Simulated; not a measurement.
CmI (P6_3/mmc, No. 194): the geometry given to an electronic-structure calculation, possibly off equilibrium; the starting structure was generated, so it need not be a known form of this composition.

```
Cm I
1.0
     4.19653    0.00000    0.00000
    -2.09827    3.63430    0.00000
     0.00000    0.00000   10.37278
Cm I
2 2
Direct
  0.00000 0.00000 0.00000
  0.00000 0.00000 0.50000
  0.33333 0.66667 0.25000
  0.66667 0.33333 0.75000
```

> What will an iDPC-like image along [101] show? Simulated as the projected potential of neutral atoms (B = 0.5 Å²) blurred by a 0.50 Å probe, the thin-sample limit of integrated differential phase contrast. Shot noise and a slight drift were added.

The columns repeat on a centred rectangular net of 3.89 × 7.27 Å (plane group c2mm). The brightest columns hold 1 Cm per repeat; in falling brightness follow 1 I (about 70 %). Brightness is counted from the darkest point of the image. The shortest distance between visible columns is 1.21 Å in projection (between I columns). Along the beam the structure repeats every 11.19 Å (by the cell; the image doesn't show it).

| column | atoms along the beam per repeat | peak brightness |
| --- | --- | --- |
| Cm | 1 Cm | 100 % |
| I | 1 I | 70 % |

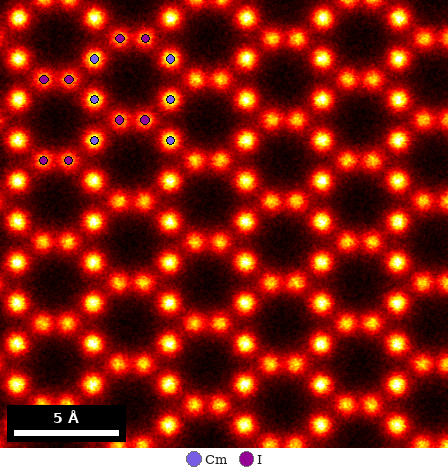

The simulated image, with the columns of the model marked in one corner.

A run of the PBEsol single point behind this (4 atoms in its input) needed 4.1 s (wall time) on 4 threads of Intel Xeon 6975P-C (Granite Rapids), with a peak memory of 0.66 GiB. The command was `dft run input.yaml --threads 4 --pin off --max-ram 4096MiB --backend cpu --events-out ev --progress --plain --runs-dir out`. The host was shared with other jobs. The program was a development build.
